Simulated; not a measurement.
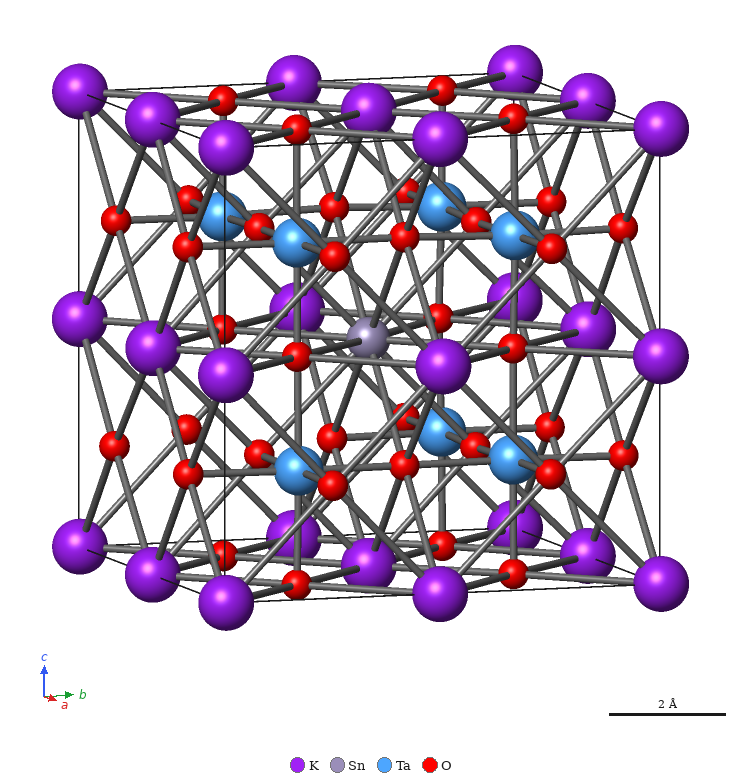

*The input geometry (ball-and-stick view of the cell of the calculation, seen slightly off an axis). An atom can appear more than once, as a periodic image.*

**Geometry relaxation, with input and output: K₇SnTa₇O₂₄ (charge +1) (part 1 of 3)**

System: K₇SnTa₇O₂₄ (defect cell, 39 atoms in the cell, total charge +1).
Method: DFT, PBEsol, PAW, plane waves.

### The input
```yaml
crystal:
  lattice:
    - [7.970878, 0.000000, 0.000000]
    - [0.000000, 7.970878, 0.000000]
    - [0.000000, 0.000000, 7.970878]
  atoms:
    - { symbol: K, position: [0.000640, 0.003139, 0.000095] }
    - { symbol: K, position: [0.001525, 0.002236, 0.500373] }
    - { symbol: K, position: [0.996033, 0.496451, 0.998069] }
    - { symbol: K, position: [0.994437, 0.504587, 0.498046] }
    - { symbol: K, position: [0.503122, 0.001690, 0.000293] }
    - { symbol: K, position: [0.501800, 0.003088, 0.498126] }
    - { symbol: K, position: [0.498521, 0.499886, 0.999038] }
    - { symbol: Sn, position: [0.501917, 0.497705, 0.497817], spin: 0.143 }
    - { symbol: Ta, position: [0.251623, 0.246200, 0.746787] }
    - { symbol: Ta, position: [0.248837, 0.750266, 0.251974] }
    - { symbol: Ta, position: [0.252910, 0.749451, 0.747493] }
    - { symbol: Ta, position: [0.755466, 0.252324, 0.249941] }
    - { symbol: Ta, position: [0.750401, 0.249851, 0.750652] }
    - { symbol: Ta, position: [0.752247, 0.746518, 0.253373] }
    - { symbol: Ta, position: [0.749661, 0.751789, 0.745556] }
    - { symbol: O, position: [0.246154, 0.249854, 0.999587], spin: 0.143 }
    - { symbol: O, position: [0.251231, 0.246335, 0.498344], spin: 0.143 }
    - { symbol: O, position: [0.245758, 0.753775, 0.001126] }
    - { symbol: O, position: [0.249433, 0.743992, 0.502324] }
    - { symbol: O, position: [0.753724, 0.248627, 0.999105] }
    - { symbol: O, position: [0.751584, 0.250263, 0.500088] }
    - { symbol: O, position: [0.751352, 0.747513, 0.002130] }
    - { symbol: O, position: [0.750234, 0.747008, 0.497882] }
    - { symbol: O, position: [0.001940, 0.247847, 0.247387], spin: 0.143 }
    - { symbol: O, position: [0.002642, 0.252040, 0.750661] }
    - { symbol: O, position: [0.001693, 0.748987, 0.251614] }
    - { symbol: O, position: [0.003563, 0.750878, 0.747440] }
    - { symbol: O, position: [0.497257, 0.248515, 0.253299], spin: 0.143 }
    - { symbol: O, position: [0.498581, 0.247669, 0.751236] }
    - { symbol: O, position: [0.497757, 0.745041, 0.248928] }
    - { symbol: O, position: [0.500754, 0.746084, 0.743919] }
    - { symbol: O, position: [0.247427, 0.999425, 0.251327], spin: 0.143 }
    - { symbol: O, position: [0.251787, 0.001533, 0.747366] }
    - { symbol: O, position: [0.251677, 0.498021, 0.248344], spin: 0.143 }
    - { symbol: O, position: [0.250631, 0.502849, 0.755714] }
    - { symbol: O, position: [0.749025, 0.000443, 0.251384] }
    - { symbol: O, position: [0.747869, 0.999822, 0.750898] }
    - { symbol: O, position: [0.750623, 0.496269, 0.250719] }
    - { symbol: O, position: [0.744856, 0.498787, 0.751518] }
  symmetry: { detect: false }
kpoints:
  mp_grid: { grid: [1, 1, 1], shift: [0.25, 0.25, 0.25] }
hamiltonian:
  xc: pbesol
total_charge: 1
magnetization:
  spin_polarized: true
scf:
  occupations: { method: fermi_dirac, width: 0.01 }
relax:
  f_tol: 0.03
  max_steps: 80
  escape_saddle: false
  adjacent_minimum: "off"
output:
  forces: true
  eigenvalues: true
  populations: true
  charged_corrections: { epsilon: 200 }
  write_density: true
  write_potential: true
  elf: true
  volumetric_format: npy
```

Machine: 1 × NVIDIA H100 80GB HBM3, 4 threads of AMD EPYC, 45 GiB of memory available, shared host.

Command:
```bash
dft run in.yaml --threads 4 --pin off --max-ram 42750MiB --runs-dir r --events-out ev --progress --plain --backend cuda --devices 0, --max-vram 37GiB
```

### Log
```
Pseudopotentials: kind: paw
Functional definition: PBEsol
  exchange = pbesol_x
  correlation = pbesol_c
Crystal: 39 atoms, lattice volume = 506.429 Å³
Basis set: ecut = 420 eV, 9843 PW (Γ), exchange–correlation on 108×108×108 points (8 copies of the dense FFT grid, shifted against one another)
Bands: 196, of which v1, the nominal top of the filled ones, is band 156 counted from 1 (155 counted from 0)
Symmetry: 1 space group operations
k-points: 1
Non-local potential: K, projectors of the file, l = 0: 3, l = 1: 2, l = 2: 2
Non-local potential: Sn, projectors of the file, l = 0: 2, l = 1: 2, l = 2: 2, l = 3: 2
Non-local potential: Ta, projectors of the file, l = 0: 3, l = 1: 2, l = 2: 2, l = 3: 1
Non-local potential: O, projectors of the file, l = 0: 2, l = 1: 2, l = 2: 1
PAW form: soft (Blöchl's): semilocal exchange-correlation on the pseudo side does not see the compensation charge
PAW frozen core: K, regenerated for the run's functional, and the local potential with it (the file was generated under x = pbe(κ = 0.804, μ = 0.2195149727645171), c = pbe(β = 0.06672455060314922))
PAW frozen core: Sn, regenerated for the run's functional, and the local potential with it (the file was generated under x = pbe(κ = 0.804, μ = 0.2195149727645171), c = pbe(β = 0.06672455060314922))
PAW frozen core: Ta, regenerated for the run's functional, and the local potential with it (the file was generated under x = pbe(κ = 0.804, μ = 0.2195149727645171), c = pbe(β = 0.06672455060314922))
PAW frozen core: O, regenerated for the run's functional, and the local potential with it (the file was generated under x = pbe(κ = 0.804, μ = 0.2195149727645171), c = pbe(β = 0.06672455060314922))
PAW one-centre angular grid: K, 110 points (default); XC on 64 Gauss nodes
PAW one-centre angular grid: Sn, 590 points (default); XC on 64 Gauss nodes
PAW one-centre angular grid: Ta, 590 points (default); XC on 64 Gauss nodes
PAW one-centre angular grid: O, 110 points (default); XC on 64 Gauss nodes
Initial density: superposition of atomic densities (chi_scale 0.1, normalization cell, long waves kept (reshape's long-wave potential 0.27 eV rms))
Starting moments: Σ|m| = 1.001 μB on 7 of 39 sites
Initial wavefunctions: pseudopotential atomic-orbital guess
Functional: x = pbesol(κ = 0.804, μ = 0.12345679012345678), c = pbesol(β = 0.046)
SCF iter   1: F=—  HF=-98714.797318 eV  |F-HF|=—  |Δ(HF+E_count)|=         —  Δρ=4.26e-2 (↑4.21e-2 ↓4.26e-2)  dr2=5.09e1  dr2_m=7.15e-2  M=1.000 μB ∫|m|=1.124 μB  β_m=0.30  ethr=3.10e-3  ⟨swp⟩=6.0  Hψ=1634  notcnv=0  defer=13
Mixer restart at iter 1: flushing history
preconditioner: auto → Resta (q_TF=auto, 2.515 Å⁻¹)  ε∞=4.7  [insulator: Δε(μ)=0.036 eV  Ē_g=13.400 eV  σ=0.010 eV  W_gap=0.71  n_scr=146 (ndim 8)  ℏωp=25.6 eV  f_vac=0.000  D(μ)=29.94/eV (n_scr^D=304)  ε∞_Penn≈4.7]
spin=Collinear: Resta preconditioning applied to the charge; magnetization (m = ρ↑ − ρ↓) channel mixes plain (no charge-response kernel on spin).
SCF iter   2: F=—  HF=-98704.534427 eV  |F-HF|=—  |Δ(HF+E_count)|=    1.03e1  Δρ=2.29e-2 (↑2.24e-2 ↓2.29e-2)  dr2=1.52e1  dr2_m=1.35e-1  M=1.019 μB ∫|m|=1.404 μB  β_m=0.44  ethr=3.10e-3  ⟨swp⟩=3.0  Hψ=665  notcnv=0  defer=67
SCF iter   3: F=—  HF=-98701.613914 eV  |F-HF|=—  |Δ(HF+E_count)|=    2.92e0  Δρ=1.78e-2 (↑1.78e-2 ↓1.21e-2)  dr2=2.49e0  dr2_m=4.82e-1  M=2.962 μB ∫|m|=2.996 μB  β_m=0.67  ethr=3.10e-3  ⟨swp⟩=2.5  Hψ=727  notcnv=0  defer=64
SCF iter   4: F=—  HF=-98703.883662 eV  |F-HF|=—  |Δ(HF+E_count)|=    2.27e0  Δρ=1.30e-2 (↑1.30e-2 ↓1.11e-2)  dr2=5.07e-1  dr2_m=5.49e-1  M=5.000 μB ∫|m|=5.176 μB  β_m=0.84  ethr=7.99e-4  ⟨swp⟩=2.5  Hψ=677  notcnv=0  defer=64
SCF iter   5: F=—  HF=-98704.330266 eV  |F-HF|=—  |Δ(HF+E_count)|=   4.47e-1  Δρ=7.26e-3 (↑5.57e-3 ↓7.26e-3)  dr2=7.29e-1  dr2_m=2.81e-2  M=5.000 μB ∫|m|=5.573 μB  β_m=0.77  ethr=1.63e-4  ⟨swp⟩=3.0  Hψ=649  notcnv=0  defer=64
SCF iter   6: F=—  HF=-98704.226762 eV  |F-HF|=—  |Δ(HF+E_count)|=   1.04e-1  Δρ=3.57e-3 (↑2.70e-3 ↓3.57e-3)  dr2=1.60e-1  dr2_m=7.96e-3  M=5.000 μB ∫|m|=5.733 μB  β_m=0.66  ethr=1.63e-4  ⟨swp⟩=2.0  Hψ=691  notcnv=0  defer=67
SCF iter   7: F=—  HF=-98704.212751 eV  |F-HF|=—  |Δ(HF+E_count)|=         —  Δρ=1.08e-3 (↑9.09e-4 ↓1.08e-3)  dr2=1.10e-2  dr2_m=1.81e-3  M=5.000 μB ∫|m|=5.722 μB  β_m=0.66  ethr=5.16e-5  ⟨swp⟩=2.0  Hψ=536  notcnv=0  defer=67
Mixer restart at iter 7: flushing history
SCF iter   8: F=—  HF=-98704.210679 eV  |F-HF|=—  |Δ(HF+E_count)|=   2.07e-3  Δρ=5.01e-4 (↑5.01e-4 ↓4.91e-4)  dr2=2.60e-3  dr2_m=4.32e-4  M=5.000 μB ∫|m|=5.727 μB  β_m=0.68  ethr=3.55e-6  ⟨swp⟩=2.0  Hψ=628  notcnv=0  defer=67
SCF iter   9: F=—  HF=-98704.210512 eV  |F-HF|=—  |Δ(HF+E_count)|=   1.68e-4  Δρ=2.73e-4 (↑2.50e-4 ↓2.73e-4)  dr2=9.34e-4  dr2_m=1.03e-4  M=5.000 μB ∫|m|=5.730 μB  β_m=0.69  ethr=8.37e-7  ⟨swp⟩=2.0  Hψ=615  notcnv=0  defer=67
SCF iter  10: F=—  HF=-98704.210406 eV  |F-HF|=—  |Δ(HF+E_count)|=   1.05e-4  Δρ=1.05e-4 (↑9.47e-5 ↓1.05e-4)  dr2=1.49e-4  dr2_m=1.05e-5  M=5.000 μB ∫|m|=5.732 μB  β_m=0.67  ethr=3.00e-7  ⟨swp⟩=2.0  Hψ=600  notcnv=0  defer=67
SCF iter  11: F=—  HF=-98704.210394 eV  |F-HF|=—  |Δ(HF+E_count)|=   1.21e-5  Δρ=4.64e-5 (↑2.56e-5 ↓4.64e-5)  dr2=1.80e-5  dr2_m=2.37e-6  M=5.000 μB ∫|m|=5.733 μB  β_m=0.77  ethr=4.80e-8  ⟨swp⟩=2.0  Hψ=588  notcnv=0  defer=67
SCF iter  12: F=—  HF=-98704.210404 eV  |F-HF|=—  |Δ(HF+E_count)|=   9.48e-6  Δρ=2.08e-5 (↑1.78e-5 ↓2.08e-5)  dr2=5.81e-6  dr2_m=4.06e-7  M=5.000 μB ∫|m|=5.734 μB  β_m=0.84  ethr=5.80e-9  ⟨swp⟩=2.0  Hψ=609  notcnv=0  defer=67
SCF iter  13: F=-98704.210396 eV  HF=-98704.210405 eV  |F-HF|=8.72e-6  |Δ(HF+E_count)|=   9.12e-7  Δρ=2.92e-5 (↑1.62e-5 ↓2.92e-5)  dr2=1.00e-5  dr2_m=5.79e-7  M=5.000 μB ∫|m|=5.734 μB  ethr=1.87e-9  ⟨swp⟩=20.5  Hψ=3488  notcnv=0
SCF 1 converged in 13 iterations: F = -98704.210396 eV  dr2 = 1.00e-5
  greatest PAW one-centre occupation: 1.000 electrons in one spin orbital (limit 2), on the Ta atom at site 8 (counted from 0), in its partial waves of l = 0
relax step   1: F+E_penalty+E_count = -98704.21039596 eV  Δ(F+E_penalty+E_count) = +0.000e0 eV  max|allowed force component| = 1.940e0 eV/Å  Δτ_max = 0.0000 Å  (13 SCF iters, dr2 threshold 2.25e-5 eV, accepted)
Initial density: handed on by an earlier stage of this run
Starting moments: Σ|m| = 1.001 μB on 7 of 39 sites; this step starts from the density that it was given
Initial wavefunctions: those handed on with the density
iter 1 solved again at ethr=4.87e-4 eV; its pass at ethr=3.10e-3 eV (dr2=1.52e0 eV) is discarded
SCF iter   1: F=—  HF=-98705.325191 eV  |F-HF|=—  |Δ(HF+E_count)|=         —  Δρ=1.16e-2 (↑4.62e-3 ↓1.16e-2)  dr2=1.51e0  dr2_m=1.72e-1  M=5.000 μB ∫|m|=5.600 μB  β_m=0.30  ethr=4.87e-4  ⟨swp⟩=1.0  Hψ=1290  notcnv=0  defer=64
preconditioner: auto → Kerker (q_TF=auto, 2.515 Å⁻¹)  [metal: Δε(μ)=0.008 eV  Ē_g=13.224 eV  σ=0.010 eV  W_gap=0.19  n_scr=146 (ndim 8)  ℏωp=25.6 eV  f_vac=0.013  D(μ)=48.19/eV (n_scr^D=618)]
spin=Collinear: Kerker preconditioning applied to the charge; magnetization (m = ρ↑ − ρ↓) channel mixes plain (no charge-response kernel on spin).
SCF iter   2: F=—  HF=-98705.381273 eV  |F-HF|=—  |Δ(HF+E_count)|=   5.61e-2  Δρ=8.22e-3 (↑3.30e-3 ↓8.22e-3)  dr2=9.56e-1  dr2_m=9.37e-2  M=5.000 μB ∫|m|=5.598 μB  β_m=0.64  ethr=4.87e-4  ⟨swp⟩=2.0  Hψ=397  notcnv=0  defer=64
SCF iter   3: F=—  HF=-98705.325411 eV  |F-HF|=—  |Δ(HF+E_count)|=   5.59e-2  Δρ=2.01e-3 (↑1.62e-3 ↓2.01e-3)  dr2=2.59e-1  dr2_m=2.44e-3  M=5.000 μB ∫|m|=5.603 μB  β_m=0.68  ethr=3.07e-4  ⟨swp⟩=2.0  Hψ=648  notcnv=0  defer=64
SCF iter   4: F=—  HF=-98705.284381 eV  |F-HF|=—  |Δ(HF+E_count)|=         —  Δρ=1.91e-3 (↑1.09e-3 ↓1.91e-3)  dr2=7.76e-2  dr2_m=5.08e-3  M=5.000 μB ∫|m|=5.611 μB  β_m=0.68  ethr=8.34e-5  ⟨swp⟩=2.0  Hψ=466  notcnv=0  defer=64
Mixer restart at iter 4: flushing history
relax step   2: F+E_penalty+E_count = -98705.28757571 eV  Δ(F+E_penalty+E_count) = -1.077e0 eV  max|allowed force component| = 1.001e0 eV/Å  Δτ_max = 0.1950 Å  (13 SCF iters, dr2 threshold 1.00e-4 eV, accepted)
preconditioner: auto → Resta (q_TF=auto, 2.515 Å⁻¹)  ε∞=4.7  [insulator: Δε(μ)=0.022 eV  Ē_g=13.302 eV  σ=0.010 eV  W_gap=0.50  n_scr=146 (ndim 8)  ℏωp=25.6 eV  f_vac=0.015  D(μ)=38.35/eV (n_scr^D=460)  ε∞_Penn≈4.7]
spin=Collinear: Resta preconditioning applied to the charge; magnetization (m = ρ↑ − ρ↓) channel mixes plain (no charge-response kernel on spin).
preconditioner: auto → Kerker (q_TF=auto, 2.515 Å⁻¹)  [metal: Δε(μ)=0.018 eV  Ē_g=13.323 eV  σ=0.010 eV  W_gap=0.42  n_scr=146 (ndim 8)  ℏωp=25.6 eV  f_vac=0.015  D(μ)=42.44/eV (n_scr^D=484)]
spin=Collinear: Kerker preconditioning applied to the charge; magnetization (m = ρ↑ − ρ↓) channel mixes plain (no charge-response kernel on spin).
relax step   3: F+E_penalty+E_count = -98706.00473346 eV  Δ(F+E_penalty+E_count) = -7.172e-1 eV  max|allowed force component| = 1.277e0 eV/Å  Δτ_max = 0.1953 Å  (12 SCF iters, dr2 threshold 6.27e-5 eV, accepted)
preconditioner: auto → Resta (q_TF=auto, 2.515 Å⁻¹)  ε∞=4.7  [insulator: Δε(μ)=0.089 eV  Ē_g=13.396 eV  σ=0.010 eV  W_gap=0.98  n_scr=146 (ndim 8)  ℏωp=25.6 eV  f_vac=0.017  D(μ)=2.91/eV (n_scr^D=6)  ε∞_Penn≈4.7]
spin=Collinear: Resta preconditioning applied to the charge; magnetization (m = ρ↑ − ρ↓) channel mixes plain (no charge-response kernel on spin).
relax step   4: F+E_penalty+E_count = -98706.77245915 eV  Δ(F+E_penalty+E_count) = -7.677e-1 eV  max|allowed force component| = 1.675e0 eV/Å  Δτ_max = 0.1961 Å  (10 SCF iters, dr2 threshold 1.00e-4 eV, accepted)
preconditioner: auto → Resta (q_TF=auto, 2.515 Å⁻¹)  ε∞=4.6  [insulator: Δε(μ)=0.062 eV  Ē_g=13.504 eV  σ=0.010 eV  W_gap=0.91  n_scr=146 (ndim 8)  ℏωp=25.6 eV  f_vac=0.018  D(μ)=8.42/eV (n_scr^D=32)  ε∞_Penn≈4.6]
spin=Collinear: Resta preconditioning applied to the charge; magnetization (m = ρ↑ − ρ↓) channel mixes plain (no charge-response kernel on spin).
relax step   5: F+E_penalty+E_count = -98707.27293092 eV  Δ(F+E_penalty+E_count) = -5.005e-1 eV  max|allowed force component| = 1.236e0 eV/Å  Δτ_max = 0.1952 Å  (9 SCF iters, dr2 threshold 1.00e-4 eV, accepted)
preconditioner: auto → Resta (q_TF=auto, 2.515 Å⁻¹)  ε∞=4.6  [insulator: Δε(μ)=0.061 eV  Ē_g=13.489 eV  σ=0.010 eV  W_gap=0.91  n_scr=146 (ndim 8)  ℏωp=25.6 eV  f_vac=0.020  D(μ)=9.80/eV (n_scr^D=56)  ε∞_Penn≈4.6]
spin=Collinear: Resta preconditioning applied to the charge; magnetization (m = ρ↑ − ρ↓) channel mixes plain (no charge-response kernel on spin).
relax step   6: F+E_penalty+E_count = -98707.64086938 eV  Δ(F+E_penalty+E_count) = -3.679e-1 eV  max|allowed force component| = 3.843e-1 eV/Å  Δτ_max = 0.1950 Å  (9 SCF iters, dr2 threshold 1.00e-4 eV, accepted)
preconditioner: auto → Resta (q_TF=auto, 2.515 Å⁻¹)  ε∞=4.6  [insulator: Δε(μ)=0.068 eV  Ē_g=13.497 eV  σ=0.010 eV  W_gap=0.94  n_scr=146 (ndim 8)  ℏωp=25.6 eV  f_vac=0.022  D(μ)=7.17/eV (n_scr^D=32)  ε∞_Penn≈4.6]
spin=Collinear: Resta preconditioning applied to the charge; magnetization (m = ρ↑ − ρ↓) channel mixes plain (no charge-response kernel on spin).
```

The PBEsol relaxation behind this (39 atoms in its input) took 70 s of wall time on one NVIDIA H100 GPU, with 4 threads of AMD EPYC 7R13. The machine was shared, and the program was a development build.
